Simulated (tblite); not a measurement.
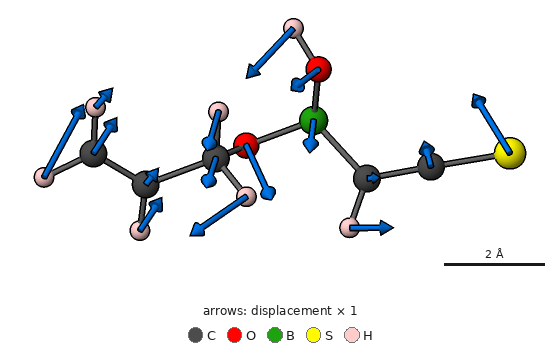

This is a relaxation of C$_{5}$H$_{7}$BO$_{2}$S. The starting structure is drawn; blue arrows show the displacements, at their true length. The two geometries are superimposed by the best rigid fit.

The picture is a ball-and-stick view, seen at a tilt.

Level of theory: GFN2-xTB geometry optimisation, gas phase (tblite). 

> What did the optimiser do to the structure, and how much energy did it gain?

Over 215 geometry steps the energy falls by 40.2 kcal/mol. The largest move after the best rigid fit is that of an H atom, 2.03 Å. By element the largest moves are H 2.03 Å, O 2.01 Å, S 1.80 Å, C 1.05 Å, B 0.89 Å. Near-neighbour distances that change, for instance: B–O 1.492 → 1.362 Å, B–O 1.457 → 1.353 Å, C–S 1.611 → 1.554 Å, C–H 1.112 → 1.076 Å. Bond angles that change, for instance: C–O–B 103.3° → 123.5°, O–B–O 118.9° → 125.8°, C–C–H 116.2° → 121.9°. Among other motions, groups turn about C–O by about 120°. The run took 1.3 s on 1 thread of Arm Neoverse V2 (shared host).
